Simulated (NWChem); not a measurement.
Energy and gradient calculation, with input and output: SiHCl$_{2}$

- system: SiHCl$_{2}$, multiplicity 2
- method: TPSSh/aug-cc-pVDZ, UKS (NWChem 7.3.0)

The geometry comes from this level: PBE0-D4/def2-TZVP.

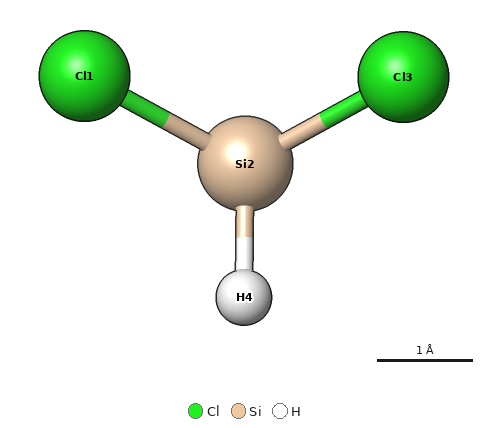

Figure 1. The structure as given in the input (ball-and-stick view, seen at a tilt; atoms are numbered from 1 in the order of the input).

### Input file
```
start work
title "Cl2HSi"
memory 2200 mb
geometry units angstrom noautosym nocenter noautoz
  Cl    -1.646600     0.177800     0.889400
  Si     0.187600    -0.414200     0.200000
  Cl     0.250900    -0.281300    -1.841700
  H      1.208200     0.517700     0.752400
end
basis "ao basis" spherical bse
  * library aug-cc-pVDZ
end
basis "cd basis" spherical
  * library "dgauss a1 dft coulomb fitting"
end
dft
  xc xctpssh
  mult 2
  grid fine
  convergence energy 1e-08
  maxiter 100
  mulliken
  print low
end
task dft gradient
```

Run on 1 thread of Intel Xeon (Sapphire Rapids), 16 GiB of memory available, shared host.

Command:
```bash
nwchem work.nw > work.out
```

### What the program printed
```
Northwest Computational Chemistry Package (NWChem) 7.3.0
             --------------------------------------------------------

           Job information
           ---------------

    nwchem branch   = 7.3.0
    use scalapack   = T
    input           = work.nw
    prefix          = work.
    data base       = ./work.db
    status          = startup
    nproc           =        1

           Memory information
           ------------------

    heap     =     72089598 doubles =      550.0 Mbytes
    stack    =     72089595 doubles =      550.0 Mbytes
    global   =    144179200 doubles =     1100.0 Mbytes (distinct from heap & stack)
    total    =    288358393 doubles =     2200.0 Mbytes
    verify   = yes
    hardfail = no

           Directory information
           ---------------------

  0 permanent = .
  0 scratch   = .

                                NWChem Input Module
                                -------------------

                                      Cl2HSi
                                      ------

 Scaling coordinates for geometry "geometry" by  1.889725989
 (inverse scale =  0.529177249)

                             Geometry "geometry" -> ""
                             -------------------------

 Output coordinates in angstroms (scale by  1.889725989 to convert to a.u.)

  No.       Tag          Charge          X              Y              Z
 ---- ---------------- ---------- -------------- -------------- --------------
    1 Cl                  17.0000    -1.64660000     0.17780000     0.88940000
    2 Si                  14.0000     0.18760000    -0.41420000     0.20000000
    3 Cl                  17.0000     0.25090000    -0.28130000    -1.84170000
    4 H                    1.0000     1.20820000     0.51770000     0.75240000

      Atomic Mass
      -----------

      Cl                34.968850
      Si                27.976930
      H                  1.007825

 Effective nuclear repulsion energy (a.u.)     179.8372361836

            Nuclear Dipole moment (a.u.)
            ----------------------------
        X                 Y               Z
 ---------------- ---------------- ----------------
   -37.5909962826   -13.3048047952   -23.8799003999

            XYZ format geometry
            -------------------
     4
 geometry
 Cl                   -1.64660000     0.17780000     0.88940000
 Si                    0.18760000    -0.41420000     0.20000000
 Cl                    0.25090000    -0.28130000    -1.84170000
 H                     1.20820000     0.51770000     0.75240000

 ==============================================================================
                                internuclear distances
 ------------------------------------------------------------------------------
       center one      |      center two      | atomic units |  angstroms
 ------------------------------------------------------------------------------
    2 Si               |   1 Cl               |     3.86818  |     2.04696
    3 Cl               |   2 Si               |     3.86827  |     2.04700
    4 H                |   2 Si               |     2.81259  |     1.48836
 ------------------------------------------------------------------------------
                         number of included internuclear distances:          3
 ==============================================================================

 ==============================================================================
                                 internuclear angles
 ------------------------------------------------------------------------------
        center 1       |       center 2       |       center 3       |  degrees
 ------------------------------------------------------------------------------
    1 Cl               |   2 Si               |   3 Cl               |   110.17
    1 Cl               |   2 Si               |   4 H                |   107.96
    3 Cl               |   2 Si               |   4 H                |   107.96
 ------------------------------------------------------------------------------
                            number of included internuclear angles:          3
 ==============================================================================

 Summary of "ao basis" -> "" (spherical)
 ------------------------------------------------------------------------------
       Tag                 Description            Shells   Functions and Types
 ---------------- ------------------------------  ------  ---------------------
 *                        aug-cc-pVDZ                 on all atoms

 Summary of "cd basis" -> "" (spherical)
 ------------------------------------------------------------------------------
       Tag                 Description            Shells   Functions and Types
 ---------------- ------------------------------  ------  ---------------------
 *                dgauss a1 dft coulomb fitting       on all atoms

                                 NWChem DFT Module
                                 -----------------

                                      Cl2HSi

                      Basis "ao basis" -> "ao basis" (spherical)
                      -----
  [basis functions not shown]

 Summary of "ao basis" -> "ao basis" (spherical)
 ------------------------------------------------------------------------------
       Tag                 Description            Shells   Functions and Types
 ---------------- ------------------------------  ------  ---------------------
 Cl                       aug-cc-pVDZ               11       27   5s4p2d
 Si                       aug-cc-pVDZ               11       27   5s4p2d
 H                        aug-cc-pVDZ                5        9   3s2p

                      Basis "cd basis" -> "cd basis" (spherical)
                      -----
  [basis functions not shown]

 Summary of "cd basis" -> "cd basis" (spherical)
 ------------------------------------------------------------------------------
       Tag                 Description            Shells   Functions and Types
 ---------------- ------------------------------  ------  ---------------------
 Cl               dgauss a1 dft coulomb fitting     17       41   9s4p4d
 Si               dgauss a1 dft coulomb fitting     17       41   9s4p4d
 H                dgauss a1 dft coulomb fitting      4        4   4s

  Caching 1-el integrals
   Time after variat. SCF:      2.2

     ---------------------------------------------
      Total Density - Mulliken Population Analysis
     ---------------------------------------------

    Atom       Charge   Shell Charges
 -----------   ------   -------------------------------------------------------
    1 Cl  17    17.49   2.00  2.02  0.95  0.98  0.04  6.00  3.14  2.29  0.04  0.01  0.02
    2 Si  14    13.12   2.00  2.02  0.80  0.54  0.03  6.01  0.96  0.54  0.03  0.23 -0.02
    3 Cl  17    17.49   2.00  2.02  0.95  0.98  0.04  6.00  3.14  2.29  0.04  0.01  0.02
    4 H    1     0.90   0.67  0.20 -0.00  0.01  0.02

     --------------------------------------------
      Spin Density - Mulliken Population Analysis
     --------------------------------------------

    Atom       Charge   Shell Charges
 -----------   ------   -------------------------------------------------------
    1 Cl  17     0.05   0.00  0.00  0.00 -0.00 -0.01  0.00  0.06  0.02 -0.02  0.00  0.00
    2 Si  14     0.80  -0.00  0.00  0.09  0.16  0.07 -0.00  0.21  0.23  0.02  0.01  0.00
    3 Cl  17     0.05   0.00  0.00  0.00 -0.00 -0.01  0.00  0.06  0.02 -0.02  0.00  0.00
    4 H    1     0.10   0.06  0.04 -0.01  0.00  0.01
   Time prior to 1st pass:      2.3

           Memory utilization after 1st SCF pass:
           Heap Space remaining (MW):       37.05            37053710
          Stack Space remaining (MW):       71.43            71431572

   convergence    iter        energy       DeltaE   RMS-Dens  Diis-err    time
 ---------------- ----- ----------------- --------- --------- ---------  ------
 d= 0,ls=0.0,diis     1  -1210.8212281208 -1.39D+03  9.18D-03  8.27D-02     7.3
                                                     4.91D-03  7.12D-02
 d= 0,ls=0.0,diis     2  -1210.8124660952  8.76D-03  2.87D-03  9.60D-02    12.2
                                                     3.04D-03  9.53D-02
 d= 0,ls=0.0,diis     3  -1210.8758694451 -6.34D-02  8.02D-04  5.42D-03    17.3
                                                     5.90D-04  5.10D-03
 d= 0,ls=0.0,diis     4  -1210.8790817414 -3.21D-03  2.21D-04  2.30D-04    22.4
                                                     1.47D-04  2.16D-04
 d= 0,ls=0.0,diis     5  -1210.8792168428 -1.35D-04  1.03D-04  2.02D-05    27.6
                                                     6.32D-05  1.55D-05
  Resetting Diis
 d= 0,ls=0.0,diis     6  -1210.8792301497 -1.33D-05  2.32D-05  1.43D-06    32.7
                                                     1.71D-05  1.55D-06
 d= 0,ls=0.0,diis     7  -1210.8792313632 -1.21D-06  6.61D-06  1.39D-07    37.8
                                                     5.01D-06  1.21D-07
 d= 0,ls=0.0,diis     8  -1210.8792314154 -5.23D-08  2.26D-06  9.78D-08    42.9
                                                     2.01D-06  9.71D-08
 d= 0,ls=0.0,diis     9  -1210.8792314794 -6.40D-08  1.60D-06  2.46D-09    48.0
                                                     1.54D-06  2.49D-09
 d= 0,ls=0.0,diis    10  -1210.8792314834 -3.95D-09  3.80D-07  1.04D-09    53.1
                                                     3.28D-07  9.35D-10

         Total DFT energy =    -1210.879231483368
      One electron energy =    -2031.265609035968
           Coulomb energy =      718.485959481294
    Exchange-Corr. energy =      -77.936818112267
 Nuclear repulsion energy =      179.837236183574

 Numeric. integr. density =       48.999999858569

     Total iterative time =     50.8s

     ---------------------------------------------
      Total Density - Mulliken Population Analysis
     ---------------------------------------------

    Atom       Charge   Shell Charges
 -----------   ------   -------------------------------------------------------
    1 Cl  17    17.32   2.00  2.03  0.94  1.02  0.03  6.00  3.13  2.09  0.04  0.02  0.01
    2 Si  14    13.27   2.00  2.03  0.80  0.45 -0.10  6.01  1.35  0.38  0.02  0.36 -0.04
    3 Cl  17    17.32   2.00  2.03  0.94  1.02  0.03  6.00  3.13  2.09  0.04  0.02  0.01
    4 H    1     1.09   0.72  0.28  0.04  0.02  0.03

     --------------------------------------------
      Spin Density - Mulliken Population Analysis
     --------------------------------------------

    Atom       Charge   Shell Charges
 -----------   ------   -------------------------------------------------------
    1 Cl  17     0.06  -0.00  0.00  0.00 -0.00 -0.00  0.00  0.06  0.01 -0.01  0.00  0.00
    2 Si  14     0.79  -0.00  0.00  0.09  0.17 -0.03  0.00  0.32  0.20  0.01  0.01  0.00
    3 Cl  17     0.06  -0.00  0.00  0.00 -0.00 -0.00  0.00  0.06  0.01 -0.01  0.00  0.00
    4 H    1     0.09   0.06  0.03  0.01  0.00 -0.01

     -------------------------------------------
      Total Density - Lowdin Population Analysis
     -------------------------------------------

    Atom       Charge   Shell Charges
 -----------   ------   -------------------------------------------------------
    1 Cl  17    16.95   2.00  1.77  1.01  0.75  0.16  5.97  2.96  1.97  0.25  0.02  0.12
    2 Si  14    13.89   2.00  1.72  0.66  0.32  0.10  5.91  1.25  0.80  0.09  0.48  0.57
    3 Cl  17    16.95   2.00  1.77  1.01  0.75  0.16  5.97  2.96  1.97  0.25  0.02  0.12
    4 H    1     1.20   0.59  0.33  0.06  0.03  0.20

     ------------------------------------------
      Spin Density - Lowdin Population Analysis
     ------------------------------------------

    Atom       Charge   Shell Charges
 -----------   ------   -------------------------------------------------------
    1 Cl  17     0.11   0.00  0.00  0.00 -0.00  0.00  0.00  0.06  0.01  0.00  0.00  0.03
    2 Si  14     0.68  -0.00  0.00  0.07  0.05  0.01  0.00  0.32  0.17  0.01  0.03  0.03
    3 Cl  17     0.11   0.00  0.00  0.00 -0.00  0.00  0.00  0.06  0.01  0.00  0.00  0.03
    4 H    1     0.10   0.05  0.00  0.00  0.00  0.04

     --------------------------
     Expectation value of S2:
     --------------------------
      <S2> =      0.7523 (Exact =     0.7500)

  int_init: cando_txs set to always be  F
  intd_init: cando_txs set to always be  F

                         DFT ENERGY GRADIENTS

    atom               coordinates                        gradient
                 x          y          z           x          y          z
   1 Cl     -3.111623   0.335993   1.680722    0.020641  -0.006836  -0.005594
   2 Si      0.354513  -0.782725   0.377945   -0.018583   0.012016  -0.014915
   3 Cl      0.474132  -0.531580  -3.480308    0.001252  -0.002143   0.022299
   4 H       2.283167   0.978311   1.421830   -0.003310  -0.003037  -0.001790

 Task  times  cpu:       75.5s     wall:       75.5s
 Total times  cpu:       75.6s     wall:       75.6s
```

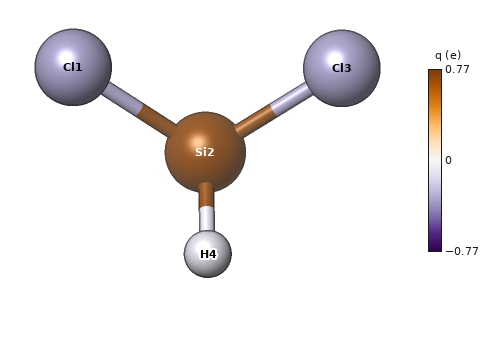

Figure 2. Mulliken charges, as the colour of each atom (ball-and-stick view, seen on its broad side; atoms are numbered from 1 in the order of the input). By element: Cl −0.32, Si +0.73 and H −0.09 e.

### Key numbers

- outcome: converged
- total energy: −1210.879231 hartree
- largest force: 1.372 eV/Å
- ⟨S²⟩: 0.752
- wall time: 76 s
- peak memory: 0.12 GiB
